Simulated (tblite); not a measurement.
# C7H11PS: the cost of one run

Computed with tblite 0.8.0 and PySCF 2.14.0, with density-fitted response routines of our own, on a single molecule, in the gas phase or a continuum. Atoms count from 0, in the outputs and in this text.

### Step 1. The starting structure

20 atoms, charge 0, multiplicity 1; geometry from: force field or distance geometry start.

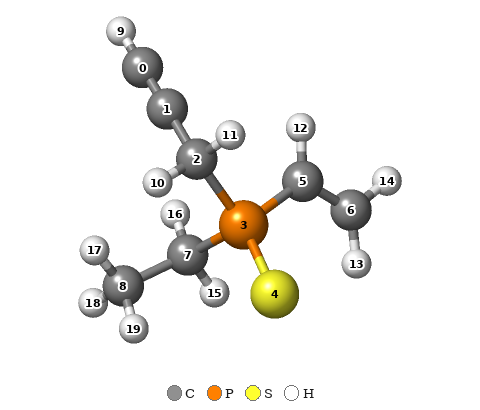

As it starts; carbon grey, phosphorus orange, sulfur yellow, hydrogen white, atoms numbered.

### Step 2. Relaxing the molecule with GFN2-xTB

Job settings and geometry (Å):

```
{"job": {"kind": "relax", "xc": "GFN2-xTB", "basis": "xTB"}, "charge": 0, "multiplicity": 1}
C      2.736300     0.098400    -1.478400
C      1.544800     0.327200    -1.558200
C      0.116500     0.590600    -1.642700
P     -0.833700     0.512800    -0.094000
S     -2.764500     0.723100    -0.325800
C      0.020000     1.640700     0.965200
C     -0.375500     1.967700     2.202600
C     -0.343500    -1.091100     0.638000
C     -0.731300    -2.316900    -0.184100
H      3.770400    -0.096100    -1.417300
H     -0.344600    -0.115500    -2.353700
H     -0.046300     1.591700    -2.066500
H      0.922300     2.115600     0.600800
H     -1.273800     1.539100     2.636600
H      0.178800     2.683300     2.810800
H     -0.815500    -1.173800     1.636600
H      0.735200    -1.102800     0.796500
H     -0.274600    -2.290500    -1.175400
H     -0.411500    -3.226500     0.323300
H     -1.814600    -2.366400    -0.317300
```

Command:

```
OMP_NUM_THREADS=1 python probes_run.py task.json out
```

One launch serves the whole session: the jobs run in the order shown.

**Question.** How long does this first job take on 1 thread of Arm Neoverse V1, shared host, and how much memory does it need?

About 1 s, with a peak of 0.18 GiB.
